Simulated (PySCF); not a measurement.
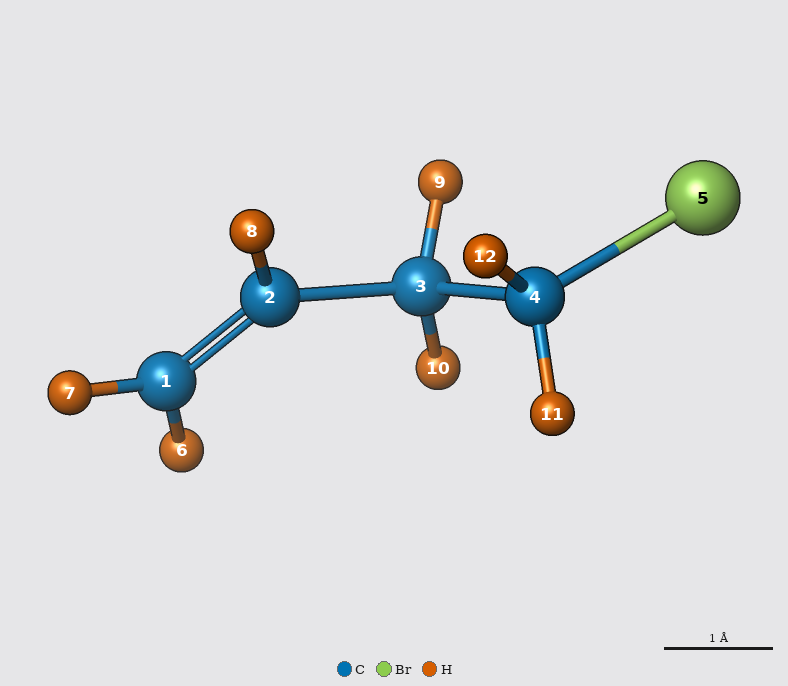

Numbered structure. Geometry: a frame of a GFN2-xTB molecular-dynamics simulation, not a minimum.

What are the angles C1–C2–C3, C1–C2–H8, C2–C1–H6, C2–C1–H7, C2–C3–C4, C2–C3–H9, C2–C3–H10, C3–C2–H8, C3–C4–H11, C3–C4–H12, C4–C3–H10, Br5–C4–H12?

```
     angle  degrees
  C1–C2–C3    129.1
  C1–C2–H8    118.2
  C2–C1–H6    120.0
  C2–C1–H7    124.0
  C2–C3–C4    113.4
  C2–C3–H9    109.3
 C2–C3–H10    109.3
  C3–C2–H8    112.5
 C3–C4–H11    106.2
 C3–C4–H12    106.2
 C4–C3–H10    112.8
Br5–C4–H12    117.7
```

The PBE0/pcSseg-1 NMR shielding run behind this (12 atoms in its input) took 32 s (wall time) on one thread (processor not recorded).
